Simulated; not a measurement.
Input of the run:

```
crystal:
  lattice:
    - [0.0, 2.0621546707, 2.0621546707]
    - [2.0621546707, 0.0, 2.0621546707]
    - [2.0621546707, 2.0621546707, 0.0]
  atoms:
    - { symbol: Au, position: [0.0, 0.0, 0.0] }
basis:
  ecutwfc: 600
  ecutrho_ratio: 5
kpoints:
  mp_grid: { grid: [18, 18, 18] }
  band_path:
    path:
      - [[0.0, 0.0, 0.0], [0.5, 0.0, 0.5], [0.625, 0.25, 0.625]]
      - [[0.375, 0.375, 0.75], [0.0, 0.0, 0.0], [0.5, 0.5, 0.5], [0.5, 0.25, 0.75], [0.5, 0.0, 0.5]]
    npoints: 14
hamiltonian:
  xc: r2scan
scf:
  occupations: { method: gaussian, width: 0.05 }
output:
  forces: true
  stress: true
  eigenvalues: true
  populations: true
  dos: { projected: true, de: 0.02, nscf_kmesh: { grid: [27, 27, 27] } }
  bader: true
```

Predict the main features of the band structure and density of states. The path is Γ–X–U|K–Γ–L–W–X.

A metal: 1 band crosses the Fermi level along this path. Bands cross the Fermi level on Γ–X, K–Γ and L–W, and not on X–U, Γ–L and W–X. The density of states at the Fermi level is about 0.27 per eV and cell (mean within 0.25 eV). By projected weight, the states within 0.3 eV of the Fermi level are Au 6s (60 %) and Au 5d (40 %); the projections cover about 80 % of the total there.

Spin-orbit coupling is left out, which matters for Au.

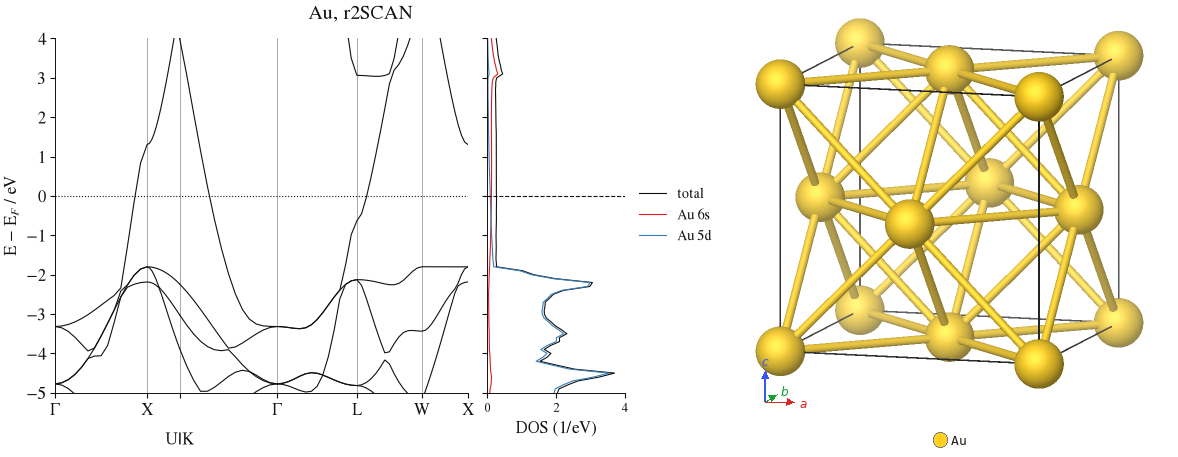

Band structure and density of states, beside the structure. Energies are counted from the Fermi level. The partial curves are projected on Löwdin-orthogonalised atomic shells; they sum to less than the total at higher energies, where shells without a projector contribute.

Source: calculation with the program.

Run time: a run of the r2SCAN single point behind this took 15 s (wall time) on 2 threads (processor not recorded). The program was a development build.
